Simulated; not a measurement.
# Run report: CaAl₂B₂, geometry relaxation (part 1 of 2)

System: CaAl₂B₂ (P-3m1, 5 atoms in the cell).
Method: DFT, r2SCAN, plane waves, PAW, no spin polarisation.

The structure is a generated one, with these elements put on the sites of a known structure type; it need not be a known phase. Figures and captions count atoms from 1; the log counts them from 0 in places.

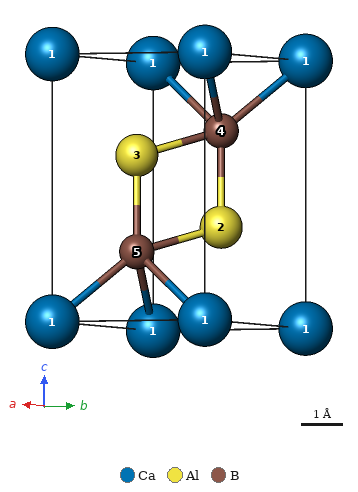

**Figure 1.** The structure as given in the input (ball-and-stick view of the reduced cell, seen at an oblique angle; atoms are numbered from 1 in the order of the input). Near neighbours in the crystal (not all of them lie inside the picture): Ca has 6 B at 2.86 Å; Al has 4 B at 2.32 to 2.40 Å; B has 4 Al at 2.32 to 2.40 Å and 3 Ca at 2.86 Å.

## Input
```yaml
crystal:
  lattice:
    - [1.926425, 3.336661, 0.0]
    - [-1.926425, 3.336661, 0.0]
    - [0.0, 0.0, 6.665524]
  atoms:
    - { symbol: Ca, position: [0.0, 0.0, 0.0] }
    - { symbol: Al, position: [0.3333, 0.3334, 0.63] }
    - { symbol: Al, position: [0.6667, 0.6666, 0.37] }
    - { symbol: B, position: [0.3333, 0.3334, 0.27] }
    - { symbol: B, position: [0.6667, 0.6666, 0.73] }
  symmetry: { tolerance: 0.0003 }
kpoints:
  mp_grid: { grid: [5, 5, 3], shift: [0, 0, 0] }
magnetization:
  spin_polarized: false
scf:
  occupations: { method: tetrahedron_uncorrected }
hamiltonian:
  pseudopotentials: { kind: paw }
  xc: r2scan
basis:
  ecutwfc: 500
output:
  forces: true
  stress: true
  eigenvalues: true
relax:
  max_steps: 40
  cell: {}
```

Run on 1 thread of Intel Xeon (Sapphire Rapids), 16 GiB of memory available, shared host.

Run as:
```bash
dft run input.yaml --threads 1 --pin off --max-ram 2560MiB --backend cpu --events-out ev --progress --plain --runs-dir out
```

## Output
```
Warning: relax: with tetrahedron occupations the Hellmann–Feynman forces and the energy need not agree along the walk (scf.occupations.method in the input reference, under Limitations); prefer a smearing scheme for the relaxation and re-run the relaxed geometry with tetrahedron occupations for the final energies/DOS
Warning: the atoms were moved onto the symmetric positions of the space group found under crystal.symmetry.tolerance 3.0e-4 (fractional; no operation is sought that the atoms, as they stand in a round, miss by more than twice it, and no atom is moved by as much as it), and the run uses the moved positions. Before a round's move an operation carried an atom to 3.85e-4 Å from where it should land, the largest such distance. Atom 1 (counting from 0) moved farthest, by 2.22e-4 Å; the longest move in fractions of the cell, of whichever atom, is 0.24 of the tolerance, in 1 round. To run the atoms as typed, lower crystal.symmetry.tolerance until the operations that they miss are no longer found, or set crystal.symmetry.detect: false (a key that needs symmetry detection or time reversal refuses this as the deck is read). The positions used, in the order of the run's atom list: position: [0.0, 0.0, 0.0]; position: [0.3333333333333333, 0.3333333333333333, 0.63]; position: [0.6666666666666666, 0.6666666666666666, 0.37]; position: [0.3333333333333333, 0.3333333333333333, 0.27]; position: [0.6666666666666666, 0.6666666666666666, 0.73]; The lattice was moved too: crystal.lattice misses the space group found at crystal.symmetry.tolerance 3.0e-4 in a digit that the deck types, which is why this is a warning: making the lattice exact moves one of its numbers by a whole unit of that number's last typed decimal, or more. The operation that it misses by the most changes a squared length by the fraction 2.58e-6. The run uses the lattice that is a stretch of the typed one, with no rotation, onto the one that keeps every operation to a double's rounding (on a very oblique basis the stretch itself rounds by more); the deck's lattice vector that moved farthest moved by 2.87e-6 Å. To run the lattice as typed, set crystal.symmetry.tolerance under 2.58e-6, the least fraction by which an operation that the lattice misses changes a squared length (the same key also sets how far an atom may lie from its image, so lowering it can lose operations that the atoms keep only within it), or set crystal.symmetry.detect: false, as for the atoms. crystal.lattice made exact, in Å and degrees: [[1.9264235632727988, 3.336663488486365, 0.0], [-1.9264235632727988, 3.336663488486365, 0.0], [0.0, 0.0, 6.665524]]. Pasted over the deck's crystal.lattice, beside positions in fractional coordinates, it runs the same cell (given as lengths and angles, that cell in the form's own orientation, a rigid turn of the misfit's size from the one run here, for which a checkpoint.post_process_only pass over this run's state can be refused: where this run relaxes nothing, give such a pass this deck's own crystal.lattice, as typed; behind a relaxation, as crystal.lattice, the state's own cell, identity.cell in its checkpoint.json), and a matrix so pasted ends this notice, except on a very skew basis of the lattice, where the rounding of the pasted numbers themselves can read as a misfit: the cell is then moved again, and that move is told again. The lattice as run is in this notice's lattice.as_run_ang field (Run.prep()["deck_notices"] in Python, the deck_notice line of an events file, deck_notices of dft run --dry-run=json, or deck_notices in record.json in the deck's checkpoint.write directory).
band count auto-derived: 17 (N_el = 22.0; filled up to band 11; 16 by the electrons, moments and atoms)
Engine: dft, x86_64-unknown-linux-gnu
Pseudopotentials: kind: paw
Pseudopotential: Ca, paw, valence charge 10, recommended cutoff 500 eV (meta_gga), Ca.paw
Pseudopotential: Al, paw, valence charge 3, recommended cutoff 500 eV (meta_gga), Al.paw
Pseudopotential: B, paw, valence charge 3, recommended cutoff 500 eV (meta_gga), B.paw
Functional definition: r2SCAN
  parameter k0 = 0.174
  parameter k1 = 0.065
  parameter a1 = 4.9479
  exchange = r2scan_x(k0 = k0, k1 = k1, a1 = a1)
  correlation = r2scan_c
Crystal: 5 atoms, lattice volume = 85.690 Å³
Basis set: ecut = 500 eV, 2095 PW (Γ), exchange–correlation on 120×120×200 points (64 copies of the dense FFT grid, shifted against one another)
Bands: 17, of which v1, the nominal top of the filled ones, is band 11 counted from 1 (10 counted from 0)
Symmetry: 12 space group operations
Space group: P-3m1 (ITA 164), of the structure as read, at distance tolerance 1.3e-3 Å
k-points: 12 of 75
Non-local potential: Ca, projectors of the file, l = 0: 3, l = 1: 2, l = 2: 2
Non-local potential: Al, projectors of the file, l = 0: 2, l = 1: 2, l = 2: 1
Non-local potential: B, projectors of the file, l = 0: 2, l = 1: 2, l = 2: 1
PAW form: soft (Blöchl's): semilocal exchange-correlation on the pseudo side does not see the compensation charge
PAW frozen core: Ca, regenerated for the run's functional (the file was generated under x = pbe(κ = 0.804, μ = 0.2195149727645171), c = pbe(β = 0.06672455060314922))
PAW frozen core: Al, regenerated for the run's functional (the file was generated under x = pbe(κ = 0.804, μ = 0.2195149727645171), c = pbe(β = 0.06672455060314922))
PAW frozen core: B, regenerated for the run's functional (the file was generated under x = pbe(κ = 0.804, μ = 0.2195149727645171), c = pbe(β = 0.06672455060314922))
PAW one-centre angular grid: Ca, 302 points (default); XC on 160 Gauss nodes
PAW one-centre angular grid: Al, 302 points (default); XC on 160 Gauss nodes
PAW one-centre angular grid: B, 302 points (default); XC on 160 Gauss nodes
Initial density: superposition of atomic densities (neutral atoms: chi_scale 0, normalization atom), corrected by the library's trained network
Initial wavefunctions: pseudopotential atomic-orbital guess
Functional: x = r2scan, c = r2scan; τ floored in thin density (d = 2e-4 eV/Å³)
SCF iter   1: F=—  HF=-3215.011083 eV  |F-HF|=—  |Δ(HF+E_count)|=         —  Δρ=5.07e-3  dr2=4.55e-2  dr2_τ=1.13e-1  ethr=1.77e-3  ⟨swp⟩=8.0  Hψ=1422  notcnv=0
preconditioner: auto → Kerker (q_TF=auto, 2.175 Å⁻¹)  [metal: no gap  n_scr=22 (ndim 8)  ℏωp=15.0 eV  f_vac=0.000]
SCF iter   2: F=—  HF=-3215.102903 eV  |F-HF|=—  |Δ(HF+E_count)|=   9.18e-2  Δρ=3.45e-3  dr2=2.51e-2  dr2_τ=1.18e-4  ethr=2.07e-4  ⟨swp⟩=2.4  Hψ=449  notcnv=0  defer=12
SCF iter   3: F=—  HF=-3215.100223 eV  |F-HF|=—  |Δ(HF+E_count)|=   2.68e-3  Δρ=7.52e-4  dr2=4.42e-4  dr2_τ=7.34e-5  ethr=1.14e-4  ⟨swp⟩=3.2  Hψ=328  notcnv=0  defer=12
SCF iter   4: F=—  HF=-3215.100539 eV  |F-HF|=—  |Δ(HF+E_count)|=   3.16e-4  Δρ=2.74e-4  dr2=1.22e-4  dr2_τ=1.27e-6  ethr=2.01e-6  ⟨swp⟩=3.2  Hψ=358  notcnv=0  defer=12
SCF iter   5: F=—  HF=-3215.100557 eV  |F-HF|=—  |Δ(HF+E_count)|=   1.84e-5  Δρ=7.17e-5  dr2=6.47e-6  dr2_τ=9.34e-8  ethr=5.54e-7  ⟨swp⟩=2.7  Hψ=315  notcnv=0  defer=12
SCF iter   6: F=—  HF=-3215.100556 eV  |F-HF|=—  |Δ(HF+E_count)|=   1.23e-6  Δρ=2.18e-5  dr2=6.83e-7  dr2_τ=1.09e-8  ethr=2.94e-8  ⟨swp⟩=3.0  Hψ=352  notcnv=0  defer=12
SCF iter   7: F=-3215.100556 eV  HF=-3215.100556 eV  |F-HF|=3.39e-10  |Δ(HF+E_count)|=   1.53e-7  Δρ=4.85e-6  dr2=3.85e-8  dr2_τ=1.24e-9  ethr=4.55e-10  ⟨swp⟩=4.1  Hψ=645  notcnv=0
SCF 1 converged in 7 iterations: F = -3215.100556 eV  dr2 = 3.85e-8
  greatest PAW one-centre occupation: 0.995 electrons in one spin orbital (limit 2), on the Ca atom at site 0 (counted from 0), in its partial waves of l = 0
relax step   1: F+E_penalty+E_count = -3215.10055602 eV  Δ(F+E_penalty+E_count) = +0.000e0 eV  max|allowed force component| = 1.259e0 eV/Å  Δτ_max = 0.0000 Å  P = -8.300 GPa  Ω = 85.690 Å³  (7 SCF iters, dr2 threshold 1.00e-7 eV, accepted)
Crystal: 5 atoms, lattice volume = 77.782 Å³
Basis set: ecut = 500 eV, 1967 PW (Γ), exchange–correlation on 120×120×200 points (64 copies of the dense FFT grid, shifted against one another)
Initial density: handed on by an earlier stage of this run
Initial wavefunctions: those handed on with the density
iter 1 solved again at ethr=6.64e-4 eV; its pass at ethr=3.10e-3 eV (dr2=1.46e-1 eV) is discarded
SCF iter   1: F=—  HF=-3215.414019 eV  |F-HF|=—  |Δ(HF+E_count)|=         —  Δρ=1.01e-2  dr2=1.48e-1  dr2_τ=1.02e-1  ethr=6.64e-4  ⟨swp⟩=1.5  Hψ=1529  notcnv=0
preconditioner: auto → Kerker (q_TF=auto, 2.210 Å⁻¹)  [metal: no gap  n_scr=22 (ndim 8)  ℏωp=15.8 eV  f_vac=0.000]
SCF iter   2: F=—  HF=-3215.481189 eV  |F-HF|=—  |Δ(HF+E_count)|=   6.72e-2  Δρ=5.28e-3  dr2=4.26e-2  dr2_τ=3.57e-4  ethr=6.64e-4  ⟨swp⟩=3.0  Hψ=404  notcnv=0
SCF iter   3: F=—  HF=-3215.473964 eV  |F-HF|=—  |Δ(HF+E_count)|=   7.22e-3  Δρ=9.52e-4  dr2=1.17e-3  dr2_τ=3.64e-5  ethr=1.94e-4  ⟨swp⟩=2.1  Hψ=336  notcnv=0
SCF iter   4: F=—  HF=-3215.474182 eV  |F-HF|=—  |Δ(HF+E_count)|=   2.18e-4  Δρ=3.17e-4  dr2=1.31e-4  dr2_τ=3.80e-6  ethr=5.31e-6  ⟨swp⟩=2.8  Hψ=356  notcnv=0
SCF iter   5: F=—  HF=-3215.474209 eV  |F-HF|=—  |Δ(HF+E_count)|=   2.71e-5  Δρ=6.87e-5  dr2=5.51e-6  dr2_τ=1.13e-7  ethr=5.96e-7  ⟨swp⟩=3.0  Hψ=358  notcnv=0
SCF iter   6: F=-3215.474211 eV  HF=-3215.474211 eV  |F-HF|=2.05e-8  |Δ(HF+E_count)|=   1.91e-6  Δρ=1.14e-5  dr2=1.41e-7  dr2_τ=2.96e-9  ethr=2.27e-9  ⟨swp⟩=4.2  Hψ=652  notcnv=0
SCF 2 converged in 6 iterations: F = -3215.474211 eV  dr2 = 1.41e-7
relax step   2: F+E_penalty+E_count = -3215.47421127 eV  Δ(F+E_penalty+E_count) = -3.737e-1 eV  max|allowed force component| = 1.150e-1 eV/Å  Δτ_max = 0.1106 Å  P = +0.070 GPa  Ω = 77.782 Å³  energy of the carried Pulay correction = +5.588e-4 eV  (6 SCF iters, dr2 threshold 5.00e-7 eV, accepted)
Crystal: 5 atoms, lattice volume = 78.840 Å³
Basis set: ecut = 500 eV, 2005 PW (Γ), exchange–correlation on 120×120×200 points (64 copies of the dense FFT grid, shifted against one another)
iter 1 solved again at ethr=3.32e-4 eV; its pass at ethr=3.10e-3 eV (dr2=7.30e-2 eV) is discarded
SCF iter   1: F=—  HF=-3215.472800 eV  |F-HF|=—  |Δ(HF+E_count)|=         —  Δρ=3.98e-3  dr2=7.30e-2  dr2_τ=1.40e-2  ethr=3.32e-4  ⟨swp⟩=1.6  Hψ=1540  notcnv=0
preconditioner: auto → Kerker (q_TF=auto, 2.205 Å⁻¹)  [metal: no gap  n_scr=22 (ndim 8)  ℏωp=15.6 eV  f_vac=0.000]
SCF iter   2: F=—  HF=-3215.477469 eV  |F-HF|=—  |Δ(HF+E_count)|=   4.67e-3  Δρ=2.37e-3  dr2=2.72e-2  dr2_τ=5.76e-5  ethr=3.32e-4  ⟨swp⟩=2.0  Hψ=270  notcnv=0
SCF iter   3: F=—  HF=-3215.472295 eV  |F-HF|=—  |Δ(HF+E_count)|=   5.17e-3  Δρ=5.32e-4  dr2=6.73e-4  dr2_τ=1.56e-5  ethr=1.24e-4  ⟨swp⟩=2.9  Hψ=328  notcnv=0
SCF iter   4: F=—  HF=-3215.472287 eV  |F-HF|=—  |Δ(HF+E_count)|=   7.13e-6  Δρ=2.41e-4  dr2=1.36e-4  dr2_τ=1.76e-6  ethr=3.06e-6  ⟨swp⟩=2.8  Hψ=326  notcnv=0
SCF iter   5: F=—  HF=-3215.472286 eV  |F-HF|=—  |Δ(HF+E_count)|=   9.01e-7  Δρ=6.19e-5  dr2=4.41e-6  dr2_τ=2.30e-7  ethr=6.17e-7  ⟨swp⟩=3.2  Hψ=350  notcnv=0
SCF iter   6: F=-3215.472288 eV  HF=-3215.472288 eV  |F-HF|=3.47e-8  |Δ(HF+E_count)|=   1.03e-6  Δρ=1.77e-5  dr2=3.79e-7  dr2_τ=3.79e-9  ethr=2.27e-9  ⟨swp⟩=4.5  Hψ=653  notcnv=0
SCF 3 converged in 6 iterations: F = -3215.472288 eV  dr2 = 3.79e-7
relax step   3: F+E_penalty+E_count = -3215.47228755 eV  Δ(F+E_penalty+E_count) = +1.924e-3 eV  max|allowed force component| = 1.871e-1 eV/Å  Δτ_max = 0.0418 Å  P = -0.343 GPa  Ω = 78.840 Å³  energy of the carried Pulay correction = +4.809e-4 eV  (6 SCF iters, dr2 threshold 5.00e-7 eV, rejected (line search))
Crystal: 5 atoms, lattice volume = 78.175 Å³
Basis set: ecut = 500 eV, 1979 PW (Γ), exchange–correlation on 120×120×200 points (64 copies of the dense FFT grid, shifted against one another)
iter 1 solved again at ethr=1.02e-4 eV; its pass at ethr=3.10e-3 eV (dr2=2.25e-2 eV) is discarded
SCF iter   1: F=—  HF=-3215.486232 eV  |F-HF|=—  |Δ(HF+E_count)|=         —  Δρ=2.27e-3  dr2=2.30e-2  dr2_τ=4.60e-3  ethr=1.02e-4  ⟨swp⟩=1.6  Hψ=1396  notcnv=0
preconditioner: auto → Kerker (q_TF=auto, 2.209 Å⁻¹)  [metal: no gap  n_scr=22 (ndim 8)  ℏωp=15.7 eV  f_vac=0.000]
SCF iter   2: F=—  HF=-3215.486636 eV  |F-HF|=—  |Δ(HF+E_count)|=   4.04e-4  Δρ=1.36e-3  dr2=8.73e-3  dr2_τ=1.98e-5  ethr=1.02e-4  ⟨swp⟩=2.0  Hψ=270  notcnv=0
SCF iter   3: F=—  HF=-3215.484864 eV  |F-HF|=—  |Δ(HF+E_count)|=   1.77e-3  Δρ=2.85e-4  dr2=1.68e-4  dr2_τ=4.95e-6  ethr=3.97e-5  ⟨swp⟩=2.5  Hψ=328  notcnv=0
SCF iter   4: F=—  HF=-3215.484871 eV  |F-HF|=—  |Δ(HF+E_count)|=   6.88e-6  Δρ=1.25e-4  dr2=3.68e-5  dr2_τ=4.55e-7  ethr=7.62e-7  ⟨swp⟩=2.5  Hψ=332  notcnv=0
SCF iter   5: F=—  HF=-3215.484871 eV  |F-HF|=—  |Δ(HF+E_count)|=   4.70e-7  Δρ=3.14e-5  dr2=1.09e-6  dr2_τ=4.88e-8  ethr=1.67e-7  ⟨swp⟩=2.9  Hψ=343  notcnv=0
SCF iter   6: F=—  HF=-3215.484872 eV  |F-HF|=—  |Δ(HF+E_count)|=   9.52e-7  Δρ=9.11e-6  dr2=1.04e-7  dr2_τ=1.25e-9  ethr=4.96e-9  ⟨swp⟩=2.5  Hψ=346  notcnv=0
SCF iter   7: F=—  HF=-3215.484872 eV  |F-HF|=—  |Δ(HF+E_count)|=   1.53e-8  Δρ=1.68e-6  dr2=2.57e-9  dr2_τ=9.53e-11  ethr=4.74e-10  ⟨swp⟩=2.3  Hψ=352  notcnv=0
SCF iter   8: F=—  HF=-3215.484872 eV  |F-HF|=—  |Δ(HF+E_count)|=  4.19e-10  Δρ=3.88e-7  dr2=1.41e-10  dr2_τ=3.11e-12  ethr=1.17e-11  ⟨swp⟩=2.4  Hψ=368  notcnv=0
SCF iter   9: F=-3215.484872 eV  HF=-3215.484872 eV  |F-HF|=0.00e0  |Δ(HF+E_count)|=  2.09e-11  Δρ=6.61e-8  dr2=3.11e-12  dr2_τ=2.53e-13  ethr=1.00e-12  ⟨swp⟩=4.0  Hψ=632  notcnv=0
SCF 4 converged in 9 iterations: F = -3215.484872 eV  dr2 = 3.11e-12
relax step   4: F+E_penalty+E_count = -3215.48487162 eV  Δ(F+E_penalty+E_count) = -1.066e-2 eV  max|allowed force component| = 1.753e-2 eV/Å  Δτ_max = 0.0201 Å  P = -0.103 GPa  Ω = 78.175 Å³  energy of the carried Pulay correction = +5.297e-4 eV  (9 SCF iters, accepted)
Crystal: 5 atoms, lattice volume = 78.115 Å³
iter 1 solved again at ethr=1.51e-7 eV; its pass at ethr=3.10e-3 eV (dr2=3.31e-5 eV) is discarded
```

Time and hardware: the run behind this (5 atoms in its input) needed 18 s on one thread of Intel Xeon Platinum 8488C (Sapphire Rapids). The machine was shared, so the time is rough. The program was a development build.
